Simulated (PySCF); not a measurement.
## Run report: CH7ClFNSi2, geometry relaxation

System: CH7ClFNSi2.
Method: PBE0-D3(BJ)/def2-SVP geometry optimisation, gas phase (PySCF 2.14.0).

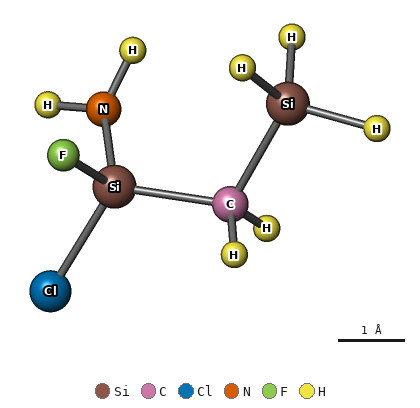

Figure 1. The structure as given in the input (ball-and-stick view, seen at a tilt).

The input:
```
{"job": {"xc": "PBE0", "basis": "def2-SVP", "d3": "d3bj", "grid": 2, "kind": "geom", "shake": 0.01}, "charge": 0, "multiplicity": 1}
Si    -1.238973    -0.261441     0.252530
C      0.438496    -1.019718     0.050853
Si     1.873099     0.201773     0.231363
Cl    -2.767790    -1.515187     0.137998
N     -1.528838     0.972154    -0.934099
F     -1.320535     0.369730     1.755449
H      0.569697    -1.805278     0.797501
H      0.527781    -1.496833    -0.923453
H      1.826025     1.204092    -0.817544
H      1.826677     0.879394     1.543684
H      3.137269    -0.550736     0.140168
H     -0.849251     1.714777    -1.053571
H     -2.483447     1.289901    -1.173474
```

The first line tells a small driver script what to run in PySCF; the rest is the geometry in Å.

Launched with:
```bash
OMP_NUM_THREADS=1 python <driver script> task.json out
```

Log:
```
step   0  E = -1235.18740383  max force = 0.038385
step   1  E = -1235.19200382  max force = 0.012867
step   2  E = -1235.19271103  max force = 0.005915
step   3  E = -1235.19281591  max force = 0.001366
step   4  E = -1235.19284813  max force = 0.000918
step   5  E = -1235.19286985  max force = 0.000616
step   6  E = -1235.19290325  max force = 0.001331
step   7  E = -1235.19291945  max force = 0.001365
step   8  E = -1235.19293626  max force = 0.000614
step   9  E = -1235.19293982  max force = 0.000321
optimisation converged
```

Trajectory as extended XYZ (Å, eV, eV/Å), 10 frames, from step=0 to step=9:
```
13
Properties=species:S:1:pos:R:3:forces:R:3 step=0 energy=-33611.16125
Si   -1.2390   -0.2614    0.2525    0.8543   1.9738  -0.4525
C     0.4385   -1.0197    0.0508   -0.1118   0.5691   0.2232
Si    1.8731    0.2018    0.2314   -0.2662  -0.7154   0.4892
Cl   -2.7678   -1.5152    0.1380   -1.2529  -1.2370  -0.1202
N    -1.5288    0.9721   -0.9341   -0.4678  -0.3417   0.2062
F    -1.3205    0.3697    1.7554    0.1556  -0.1534  -0.0027
H     0.5697   -1.8053    0.7975    0.0387  -0.2369   0.3326
H     0.5278   -1.4968   -0.9234   -0.0698  -0.1610  -0.4675
H     1.8260    1.2041   -0.8175   -0.0402   0.5905  -0.6350
H     1.8267    0.8794    1.5437   -0.0406   0.1491   0.2419
H     3.1373   -0.5507    0.1402    0.3730  -0.1334  -0.0772
H    -0.8492    1.7148   -1.0536   -0.0081   0.0361  -0.0501
H    -2.4834    1.2899   -1.1735    0.8358  -0.3397   0.3121
13
Properties=species:S:1:pos:R:3:forces:R:3 step=1 energy=-33611.28642
Si   -1.2610   -0.0232    0.1421   -0.0639  -0.6616   0.1102
C     0.2937   -1.0237    0.1981    0.3149   0.0240  -0.1873
Si    1.8744   -0.0169    0.4201   -0.1316   0.1239   0.0238
Cl   -2.8871   -1.3065   -0.0087    0.1173   0.2827   0.0019
N    -1.3299    1.0394   -1.1826    0.1623   0.0283   0.1436
F    -1.3886    0.6816    1.5995   -0.1070   0.1381  -0.0160
H     0.2457   -1.7709    1.0084   -0.1305   0.0642   0.0028
H     0.3734   -1.5776   -0.7543   -0.0292   0.0080   0.0474
H     1.9278    1.0236   -0.6548    0.0466   0.0356  -0.0118
H     1.8496    0.6822    1.7405    0.0472  -0.0170  -0.0164
H     3.1096   -0.8494    0.3213   -0.0296  -0.0580   0.0025
H    -0.5980    1.7250   -1.3397   -0.0032  -0.0492   0.0031
H    -2.2292    1.3767   -1.4926   -0.1933   0.0810  -0.1038
13
Properties=species:S:1:pos:R:3:forces:R:3 step=2 energy=-33611.30567
Si   -1.2652   -0.0456    0.1478   -0.1185  -0.3041   0.0008
C     0.3030   -1.0229    0.1939    0.1078   0.0684  -0.0687
Si    1.8736   -0.0015    0.4158   -0.0328   0.0477  -0.0014
Cl   -2.9108   -1.2895   -0.0187    0.0919   0.1245   0.0242
N    -1.3272    1.0245   -1.1714   -0.0447   0.0799   0.0037
F    -1.4157    0.6847    1.5918   -0.0207   0.0172   0.0188
H     0.2447   -1.7648    1.0069   -0.0226   0.0115   0.0298
H     0.3827   -1.5792   -0.7555   -0.0197  -0.0005   0.0154
H     1.9454    1.0412   -0.6586    0.0017  -0.0072   0.0121
H     1.8650    0.6934    1.7370    0.0084  -0.0077  -0.0007
H     3.0962   -0.8533    0.3166   -0.0103  -0.0249   0.0004
H    -0.5864    1.7024   -1.3142   -0.0002  -0.0006  -0.0377
H    -2.2250    1.3710   -1.4939    0.0598  -0.0042   0.0033
13
Properties=species:S:1:pos:R:3:forces:R:3 step=3 energy=-33611.30852
Si   -1.2678   -0.0603    0.1499   -0.0183   0.0112  -0.0698
C     0.3094   -1.0207    0.1905   -0.0154   0.0291  -0.0015
Si    1.8726    0.0080    0.4164    0.0132   0.0023  -0.0047
Cl   -2.9219   -1.2816   -0.0186    0.0413   0.0306   0.0067
N    -1.3249    1.0224   -1.1632   -0.0703   0.0423  -0.0067
F    -1.4236    0.6718    1.5935   -0.0010  -0.0201   0.0229
H     0.2493   -1.7601    1.0063    0.0212  -0.0012   0.0136
H     0.3887   -1.5781   -0.7574    0.0033  -0.0143   0.0004
H     1.9506    1.0526   -0.6548   -0.0056  -0.0059   0.0063
H     1.8689    0.6967    1.7402   -0.0054  -0.0039   0.0038
H     3.0879   -0.8548    0.3157    0.0010   0.0008   0.0002
H    -0.5873    1.6971   -1.3341    0.0363  -0.0580   0.0306
H    -2.2217    1.3674   -1.4871   -0.0004  -0.0131  -0.0018
13
Properties=species:S:1:pos:R:3:forces:R:3 step=4 energy=-33611.30940
Si   -1.2705   -0.0659    0.1473   -0.0302   0.0472  -0.0409
C     0.3111   -1.0190    0.1882   -0.0377   0.0099   0.0035
Si    1.8708    0.0140    0.4137    0.0208  -0.0165   0.0022
Cl   -2.9246   -1.2824   -0.0177    0.0038  -0.0199  -0.0015
N    -1.3288    1.0191   -1.1638    0.0016  -0.0138   0.0464
F    -1.4261    0.6633    1.5930    0.0062  -0.0147   0.0156
H     0.2546   -1.7555    1.0075    0.0185   0.0041   0.0013
H     0.3915   -1.5799   -0.7575    0.0105  -0.0141   0.0009
H     1.9475    1.0572   -0.6578   -0.0028   0.0043  -0.0014
H     1.8652    0.7022    1.7377   -0.0056  -0.0010   0.0026
H     3.0858   -0.8497    0.3145    0.0032   0.0097  -0.0007
H    -0.5765    1.6813   -1.3176    0.0075  -0.0040  -0.0276
H    -2.2196    1.3756   -1.4901    0.0042   0.0087  -0.0003
13
Properties=species:S:1:pos:R:3:forces:R:3 step=5 energy=-33611.30999
Si   -1.2723   -0.0670    0.1469    0.0048   0.0249  -0.0090
C     0.3109   -1.0184    0.1872   -0.0174   0.0033  -0.0068
Si    1.8700    0.0163    0.4134    0.0040  -0.0088   0.0022
Cl   -2.9236   -1.2862   -0.0185   -0.0057  -0.0183  -0.0042
N    -1.3299    1.0195   -1.1619   -0.0131   0.0035   0.0317
F    -1.4260    0.6563    1.5960   -0.0035  -0.0085   0.0003
H     0.2581   -1.7538    1.0077    0.0075   0.0039   0.0016
H     0.3934   -1.5811   -0.7574    0.0067  -0.0085   0.0051
H     1.9445    1.0607   -0.6573    0.0008   0.0050  -0.0011
H     1.8610    0.7031    1.7381   -0.0017   0.0002   0.0015
H     3.0875   -0.8437    0.3143    0.0018   0.0056  -0.0015
H    -0.5735    1.6751   -1.3237    0.0067  -0.0084  -0.0207
H    -2.2197    1.3796   -1.4874    0.0091   0.0060   0.0008
13
Properties=species:S:1:pos:R:3:forces:R:3 step=6 energy=-33611.31090
Si   -1.2772   -0.0747    0.1459    0.0684   0.0047   0.0409
C     0.3125   -1.0164    0.1844    0.0180  -0.0123  -0.0122
Si    1.8662    0.0271    0.4119   -0.0173   0.0058   0.0008
Cl   -2.9209   -1.3011   -0.0254   -0.0299  -0.0258  -0.0095
N    -1.3335    1.0197   -1.1540   -0.0208   0.0236   0.0057
F    -1.4329    0.6321    1.6034   -0.0184   0.0021  -0.0254
H     0.2694   -1.7477    1.0093   -0.0122   0.0026   0.0007
H     0.4021   -1.5856   -0.7559   -0.0030   0.0030   0.0057
H     1.9353    1.0746   -0.6565    0.0037   0.0031   0.0010
H     1.8491    0.7106    1.7383    0.0033   0.0027  -0.0008
H     3.0905   -0.8229    0.3131    0.0002  -0.0009  -0.0023
H    -0.5624    1.6511   -1.3396    0.0047  -0.0127  -0.0061
H    -2.2180    1.3935   -1.4775    0.0033   0.0040   0.0014
13
Properties=species:S:1:pos:R:3:forces:R:3 step=7 energy=-33611.31134
Si   -1.2798   -0.0820    0.1451    0.0702  -0.0017   0.0419
C     0.3150   -1.0154    0.1837    0.0293  -0.0143  -0.0050
Si    1.8632    0.0365    0.4115   -0.0169   0.0092  -0.0011
Cl   -2.9172   -1.3157   -0.0353   -0.0297  -0.0235  -0.0090
N    -1.3355    1.0195   -1.1479   -0.0166   0.0236  -0.0053
F    -1.4435    0.6150    1.6062   -0.0193   0.0046  -0.0260
H     0.2765   -1.7435    1.0117   -0.0168   0.0017  -0.0006
H     0.4097   -1.5887   -0.7536   -0.0078   0.0073   0.0023
H     1.9284    1.0851   -0.6563    0.0023   0.0013   0.0016
H     1.8417    0.7194    1.7382    0.0030   0.0028  -0.0011
H     3.0923   -0.8066    0.3126   -0.0008  -0.0024  -0.0010
H    -0.5543    1.6334   -1.3489    0.0028  -0.0108   0.0001
H    -2.2161    1.4033   -1.4697    0.0004   0.0021   0.0031
13
Properties=species:S:1:pos:R:3:forces:R:3 step=8 energy=-33611.31180
Si   -1.2824   -0.0951    0.1428    0.0316  -0.0077   0.0177
C     0.3206   -1.0138    0.1848    0.0296  -0.0078   0.0100
Si    1.8585    0.0529    0.4123   -0.0064   0.0075  -0.0040
Cl   -2.9079   -1.3440   -0.0575   -0.0116  -0.0107  -0.0046
N    -1.3375    1.0186   -1.1387   -0.0021   0.0108  -0.0142
F    -1.4669    0.5883    1.6071   -0.0114   0.0047  -0.0111
H     0.2858   -1.7372    1.0172   -0.0135  -0.0007  -0.0025
H     0.4228   -1.5922   -0.7482   -0.0102   0.0079  -0.0042
H     1.9167    1.1013   -0.6563   -0.0011  -0.0011   0.0015
H     1.8308    0.7374    1.7380   -0.0001   0.0019  -0.0003
H     3.0952   -0.7793    0.3141   -0.0014  -0.0016   0.0022
H    -0.5427    1.6068   -1.3606   -0.0004  -0.0031   0.0046
H    -2.2126    1.4168   -1.4575   -0.0032   0.0000   0.0049
13
Properties=species:S:1:pos:R:3:forces:R:3 step=9 energy=-33611.31189
Si   -1.2825   -0.1020    0.1405   -0.0026  -0.0066  -0.0022
C     0.3245   -1.0129    0.1872    0.0165  -0.0004   0.0128
Si    1.8568    0.0614    0.4144    0.0009   0.0026  -0.0037
Cl   -2.9003   -1.3610   -0.0725    0.0046   0.0009  -0.0014
N    -1.3376    1.0173   -1.1361    0.0041  -0.0022  -0.0132
F    -1.4820    0.5766    1.6047   -0.0033   0.0015   0.0019
H     0.2886   -1.7350    1.0206   -0.0049  -0.0020  -0.0029
H     0.4295   -1.5923   -0.7449   -0.0065   0.0045  -0.0054
H     1.9112    1.1077   -0.6564   -0.0018  -0.0011   0.0007
H     1.8253    0.7488    1.7385   -0.0020   0.0012   0.0006
H     3.0970   -0.7659    0.3184   -0.0006   0.0004   0.0037
H    -0.5389    1.5979   -1.3638   -0.0012   0.0014   0.0049
H    -2.2112    1.4199   -1.4532   -0.0031  -0.0002   0.0041
```

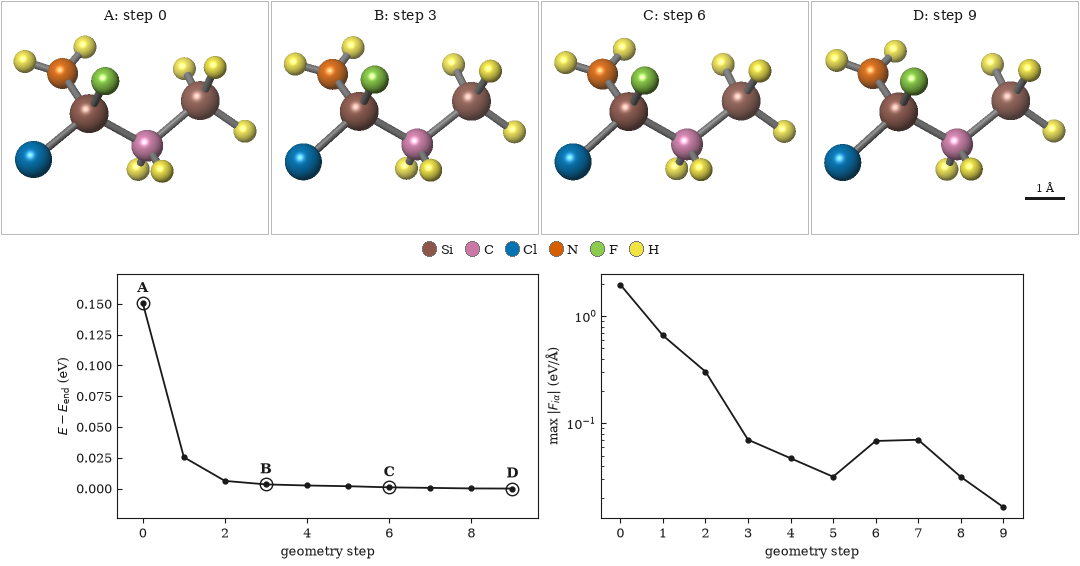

Figure 2. Frames of the relaxation (ball-and-stick view, seen at a tilt) above the curves, on which the letters mark them (steps are counted from 0).

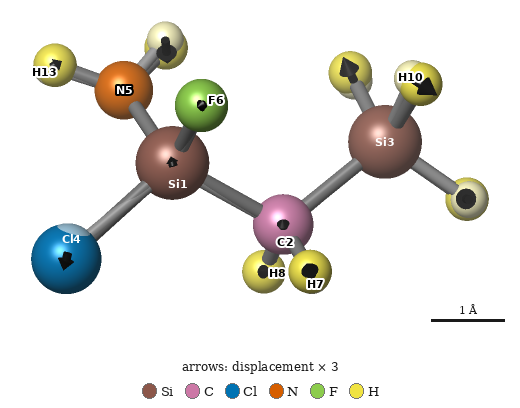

Figure 3. Start (faint) and end (solid) with the displacements as black arrows, magnified 3 times (ball-and-stick view, seen at a tilt). The two geometries are laid on each other by the best rigid fit. Over 9 geometry steps the energy falls by 0.151 eV. The largest force component goes from 2 to 0.017 eV/Å. The atom that moves furthest after the best rigid fit is H12 (0.18 Å). By element the largest moves are H 0.18 Å, Cl 0.09 Å, C 0.05 Å, Si 0.05 Å, F 0.04 Å, N 0.02 Å. Among the contacts that change: Si1–Cl4 1.980 → 2.061 Å, Si3–H9 1.452 → 1.498 Å, Si1–N5 1.736 → 1.699 Å, N5–H13 1.034 → 1.013 Å. Among the angles that change: N5–Si1–F6 110.3° → 113.4°, C2–Si1–Cl4 115.7° → 112.6°, C2–Si3–H11 108.3° → 110.6°. (Atoms are counted from 1 in the order of the input.)

Results in brief:

| quantity | value |
| --- | --- |
| outcome | converged |
| total energy | −1235.192940 hartree |
| dipole moment | 2.28 D |
| point group | C1 |
| hardware | 1 CPU thread, shared host |
| wall time | 96 s |
| peak memory | 0.72 GiB |

Hardware used: one thread of Arm Neoverse V1. The machine was shared with other jobs.
